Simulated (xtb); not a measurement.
## Geometry relaxation of Si2H5SO (charge +1) (part 1 of 4)

- system: Si2H5SO, charge +1
- method: GFN-FF (xtb 6.7.1)

Some settings of this run were made unusual or wrong on purpose. The geometry comes from this level: PBE0-D4/def2-TZVP.

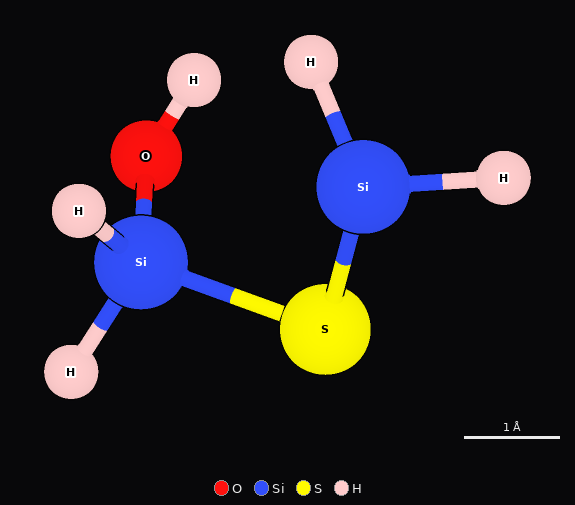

Figure 1. The starting structure (ball-and-stick view, seen at a tilt).

**Input file (struc.xyz)**
```
9

O     -0.38550000     1.72080000    -1.01450000
Si    -1.12070000     0.63340000    -0.03410000
S     -0.62510000    -1.39480000    -0.51750000
Si     1.12420000    -1.52920000     0.68920000
H      0.57250000     1.71710000    -1.05120000
H     -0.75350000     0.85210000     1.38890000
H     -2.56930000     0.79600000    -0.26670000
H      1.86770000    -0.23200000     0.66670000
H      1.97800000    -2.60970000     0.12220000
```

Machine: 1 thread of Intel Xeon (Granite Rapids), 176 GiB of memory available, shared host.

Run as:
```bash
xtb struc.xyz --opt verytightt --chrg 1 --norestart --dipole --gff -P 1 > struc.out
```

**What the program printed**
```
* xtb version 6.7.1
   ID    Z sym.   atoms
    1    8 O      1
    2   14 Si     2, 4
    3   16 S      3
    4    1 H      5-9

           -------------------------------------------------
          |                Calculation Setup                |
           -------------------------------------------------

          program call               : xtb struc.xyz --opt verytightt --chrg 1 --norestart --dipole --gff -P 1
          coordinate file            : struc.xyz
          omp threads                :                     1

          ==================== Thresholds ====================
          CN  :   150.00000
          rep :   500.00000
          disp:  2500.00000
          HB1 :   250.00000
          HB2 :   450.00000

          Pauling EN used:
          Z : 1  EN :  2.20
          Z : 8  EN :  3.44
          Z :14  EN :  1.90
          Z :16  EN :  2.58
          electric field strengths (au): 0.000

           -------------------------------------------------
          |           Force Field Initialization            |
           -------------------------------------------------

          distances ...
          ----------------------------------------
          generating topology and atomic info file ...
          pair mat ...
          computing topology distances matrix with Floyd-Warshall algo ...
          making topology EEQ charges ...
          #fragments for EEQ constrain: 1
          ----------------------------------------
          generating topology and atomic info file ...
          pair mat ...
          computing topology distances matrix with Floyd-Warshall algo ...
          making topology EEQ charges ...
          #fragments for EEQ constrain: 1
          rings ...
          # BATM   30
          # H in HB   5

  atom   neighbors  erfCN metchar sp-hybrid imet pi  qest     coordinates
    1  O       2    1.92   0.00         3    0    0  -0.378   -0.728489    3.251841   -1.917127
    2  Si      4    3.49   0.05         3    0    0   0.309   -2.117816    1.196953   -0.064440
    3  S       2    1.91   0.00         3    0    0   0.064   -1.181268   -2.635790   -0.977933
    4  Si      3    2.78   0.09         3    0    0   0.200    2.124430   -2.889769    1.302399
    5  H       1    0.98   0.01         0    0    0   0.334    1.081868    3.244849   -1.986480
    6  H       1    0.95   0.01         0    0    0   0.111   -1.423909    1.610236    2.624641
    7  H       1    0.96   0.01         0    0    0   0.111   -4.855273    1.504222   -0.503990
    8  H       1    0.95   0.01         0    0    0   0.125    3.529441   -0.438416    1.259880
    9  H       1    0.95   0.01         0    0    0   0.125    3.737878   -4.931618    0.230925

          #atoms :   9
          #bonds :   8
          #angl  :   11
          #tors  :   9
          #nmol  :   1
          #optfrag :   1
           -------------------------------------------------
          |                   G F N - F F                   |
          |          A general generic force-field          |
          |                  Version 1.0.3                  |
           -------------------------------------------------
          Number of HB bonds (bound hydrogen)     66
          Number of HB bonds (unbound hydrogen)   24
          Number of XB bonds                      0

 E+G (total)                   0 d,  0 h,  0 min,  0.000 sec
 distance/D3 list               ...        0 min,  0.000 sec (  0.933%)
 non bonded repulsion           ...        0 min,  0.000 sec ( 16.572%)
 dCN                            ...        0 min,  0.000 sec (  3.778%)
 EEQ energy and q               ...        0 min,  0.000 sec (  7.336%)
 D3                             ...        0 min,  0.000 sec ( 13.396%)
 EEQ gradient                   ...        0 min,  0.000 sec (  7.538%)
 bonds                          ...        0 min,  0.000 sec (  7.973%)
 bend and torsion               ...        0 min,  0.000 sec ( 10.570%)
 bonded ATM                     ...        0 min,  0.000 sec (  4.927%)
 HB/XB (incl list setup)        ...        0 min,  0.000 sec ( 21.721%)

         :::::::::::::::::::::::::::::::::::::::::::::::::::::
         ::                     SUMMARY                     ::
         :::::::::::::::::::::::::::::::::::::::::::::::::::::
         :: total energy               0.561215515674 Eh    ::
         :: gradient norm              0.037117870847 Eh/a0 ::
         ::.................................................::
         :: bond energy               -0.815971614239 Eh    ::
         :: angle energy               0.031888524146 Eh    ::
         :: torsion energy             0.000045397625 Eh    ::
         :: repulsion energy           0.047430689269 Eh    ::
         :: electrostat energy         1.302542911645 Eh    ::
         :: dispersion energy         -0.004654951752 Eh    ::
         :: HB energy                 -0.000001379393 Eh    ::
         :: XB energy                  0.000000000000 Eh    ::
         :: bonded atm energy         -0.000064061627 Eh    ::
         :: external energy            0.000000000000 Eh    ::
         :: add. restraining           0.000000000000 Eh    ::
         :: total charge               1.000000000000 e     ::
         :::::::::::::::::::::::::::::::::::::::::::::::::::::

      -----------------------------------------------------------
     |                   =====================                   |
     |                        A N C O P T                        |
     |                   =====================                   |
     |               Approximate Normal Coordinate               |
     |                Rational Function Optimizer                |
      -----------------------------------------------------------
      -----------------------------------------------------------
     |                   =====================                   |
     |                        A N C O P T                        |
     |                   =====================                   |
     |               Approximate Normal Coordinate               |
     |                Rational Function Optimizer                |
      -----------------------------------------------------------

          ...................................................
          :                      SETUP                      :
          :.................................................:
          :   optimization level            normal          :
          :   max. optcycles                   200          :
          :   ANC micro-cycles                  20          :
          :   degrees of freedom                21          :
          :.................................................:
          :   RF solver                   davidson          :
          :   write xtbopt.log                true          :
          :   linear?                        false          :
          :   energy convergence         0.5000000E-05 Eh   :
          :   grad. convergence          0.1000000E-02 Eh/α :
          :   maxmium RF displ.          1.0000000          :
          :   Hlow (freq-cutoff)         0.1000000E-01      :
          :   Hmax (freq-cutoff)         5.0000000          :
          :   S6 in model hess.         20.0000000          :
          ...................................................

generating ANC from exact Hessian ...
Using GFN-FF Lindh-Hessian
 Shifting diagonal of input Hessian by    1.0330584219522780E-002
 Lowest  eigenvalues of input Hessian
    0.010000    0.000000    0.000000    0.000000    0.000000    0.000000
    0.000000    0.010420    0.011122    0.014094    0.019063    0.019964
    0.025376    0.033713    0.047805    0.052147    0.090055    0.099999
 Highest eigenvalues
    0.463881    0.552889    0.586858    0.771906    1.468683    1.939269

........................................................................
.............................. CYCLE    1 ..............................
........................................................................
     iter. time                 ...        0 min,  0.000 sec
 * total energy  :     0.5612155 Eh     change        0.0000000E+00 Eh
   gradient norm :     0.0371169 Eh/α   predicted     0.0000000E+00 (   0.00%)
   displ. norm   :     0.5421547 α      lambda       -0.1448072E-01
   maximum displ.:     0.3678226 α      in ANC's #7, #8, #9, ...

........................................................................
.............................. CYCLE    2 ..............................
........................................................................
     iter. time                 ...        0 min,  0.000 sec
 * total energy  :     0.5505266 Eh     change       -0.1068895E-01 Eh
   gradient norm :     0.0345304 Eh/α   predicted    -0.9368539E-02 ( -12.35%)
   displ. norm   :     0.4493264 α      lambda       -0.7447758E-02
   maximum displ.:     0.2249521 α      in ANC's #7, #8, #9, ...

........................................................................
.............................. CYCLE    3 ..............................
........................................................................
     iter. time                 ...        0 min,  0.000 sec
 * total energy  :     0.5455460 Eh     change       -0.4980566E-02 Eh
   gradient norm :     0.0416615 Eh/α   predicted    -0.4475702E-02 ( -10.14%)
   displ. norm   :     0.3791219 α      lambda       -0.7390876E-02
   maximum displ.:     0.2044635 α      in ANC's #3, #9, #14, ...

........................................................................
.............................. CYCLE    4 ..............................
........................................................................
     iter. time                 ...        0 min,  0.000 sec
 * total energy  :     0.5413061 Eh     change       -0.4239944E-02 Eh
   gradient norm :     0.0179924 Eh/α   predicted    -0.4226599E-02 (  -0.31%)
   displ. norm   :     0.2997229 α      lambda       -0.1668136E-02
   maximum displ.:     0.2222320 α      in ANC's #3, #7, #4, ...

........................................................................
.............................. CYCLE    5 ..............................
........................................................................
     iter. time                 ...        0 min,  0.000 sec
 * total energy  :     0.5401681 Eh     change       -0.1138006E-02 Eh
   gradient norm :     0.0134234 Eh/α   predicted    -0.9089985E-03 ( -20.12%)
   displ. norm   :     0.2870817 α      lambda       -0.9411446E-03
   maximum displ.:     0.2498154 α      in ANC's #3, #1, #4, ...

........................................................................
.............................. CYCLE    6 ..............................
........................................................................
     iter. time                 ...        0 min,  0.000 sec
 * total energy  :     0.5394392 Eh     change       -0.7289031E-03 Eh
   gradient norm :     0.0087730 Eh/α   predicted    -0.5093557E-03 ( -30.12%)
   displ. norm   :     0.3524792 α      lambda       -0.8008606E-03
   maximum displ.:     0.2977699 α      in ANC's #3, #1, #4, ...

........................................................................
.............................. CYCLE    7 ..............................
........................................................................
     iter. time                 ...        0 min,  0.000 sec
 * total energy  :     0.5388171 Eh     change       -0.6220451E-03 Eh
   gradient norm :     0.0059647 Eh/α   predicted    -0.4501843E-03 ( -27.63%)
   displ. norm   :     0.3793757 α      lambda       -0.6929758E-03
   maximum displ.:     0.3469581 α      in ANC's #3, #2, #4, ...

........................................................................
.............................. CYCLE    8 ..............................
........................................................................
     iter. time                 ...        0 min,  0.000 sec
 * total energy  :     0.5384850 Eh     change       -0.3320924E-03 Eh
   gradient norm :     0.0099578 Eh/α   predicted    -0.3963614E-03 (  19.35%)
   displ. norm   :     0.3320044 α      lambda       -0.5849384E-03
   maximum displ.:     0.2501207 α      in ANC's #3, #1, #2, ...

........................................................................
.............................. CYCLE    9 ..............................
........................................................................
     iter. time                 ...        0 min,  0.000 sec
 * total energy  :     0.5381615 Eh     change       -0.3234726E-03 Eh
   gradient norm :     0.0102976 Eh/α   predicted    -0.3247097E-03 (   0.38%)
   displ. norm   :     0.1351923 α      lambda       -0.2092585E-03
   maximum displ.:     0.1030810 α      in ANC's #3, #1, #4, ...

........................................................................
.............................. CYCLE   10 ..............................
........................................................................
     iter. time                 ...        0 min,  0.000 sec
 * total energy  :     0.5380308 Eh     change       -0.1307516E-03 Eh
   gradient norm :     0.0049148 Eh/α   predicted    -0.1065404E-03 ( -18.52%)
   displ. norm   :     0.2584262 α      lambda       -0.2005509E-03
   maximum displ.:     0.2152557 α      in ANC's #3, #1, #2, ...

........................................................................
.............................. CYCLE   11 ..............................
........................................................................
     iter. time                 ...        0 min,  0.000 sec
 * total energy  :     0.5378947 Eh     change       -0.1360419E-03 Eh
   gradient norm :     0.0044015 Eh/α   predicted    -0.1069710E-03 ( -21.37%)
   displ. norm   :     0.1503613 α      lambda       -0.1123873E-03
   maximum displ.:     0.1077926 α      in ANC's #3, #2, #1, ...

........................................................................
.............................. CYCLE   12 ..............................
........................................................................
     iter. time                 ...        0 min,  0.000 sec
 * total energy  :     0.5378234 Eh     change       -0.7138680E-04 Eh
   gradient norm :     0.0042554 Eh/α   predicted    -0.5746602E-04 ( -19.50%)
   displ. norm   :     0.1196770 α      lambda       -0.5636859E-04
   maximum displ.:     0.0901836 α      in ANC's #3, #1, #2, ...

........................................................................
.............................. CYCLE   13 ..............................
........................................................................
     iter. time                 ...        0 min,  0.000 sec
 * total energy  :     0.5377882 Eh     change       -0.3520089E-04 Eh
   gradient norm :     0.0033495 Eh/α   predicted    -0.2858939E-04 ( -18.78%)
   displ. norm   :     0.0884725 α      lambda       -0.5644489E-04
   maximum displ.:     0.0450183 α      in ANC's #2, #3, #1, ...
```

The xtb run behind this (9 atoms in its input) took 0.03 s of wall time on one thread of Intel Xeon 6975P-C (Granite Rapids). The machine was shared with other jobs.
